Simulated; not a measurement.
# Electronic density of states of glassy 79TiO₂-21SiO₂ (mol %)

Glassy 79TiO₂-21SiO₂ (mol %). The cell has 99 atoms. It was melted and quenched with a classical force field, then relaxed with the functional used here. Computed with PBE (a plane-wave cutoff of 420 eV and the Γ point alone). The curves show what each element contributes.

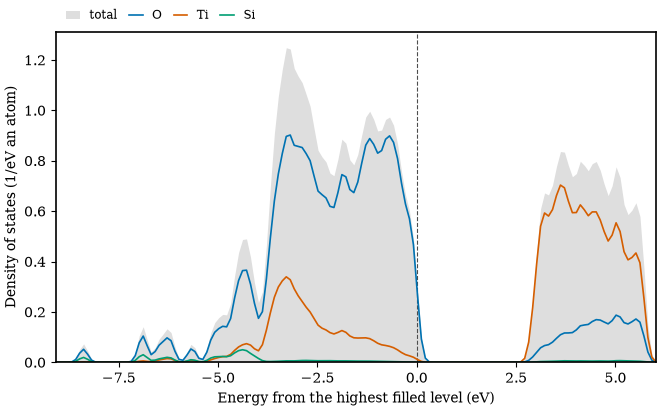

The gap between the highest filled and the lowest empty level is 2.9 eV. Only the Γ point was run; other k-points may narrow this a little. The uppermost 1.5 eV of filled states are almost all O p. In the first eV above the gap, Ti d has the largest share (about 85 %). PBE as a rule gives too small a gap. Another cell of the same composition would give somewhat different levels, above all at the edges of the gap, where single levels can stand apart from the rest.

Cost of the run (SCF and DOS, PBE, Ti26Si7O66, 99 atoms, k-mesh 1×1×1, cutoff 420 eV): 29 s of wall time on 4 threads of Arm Neoverse V2, shared host.
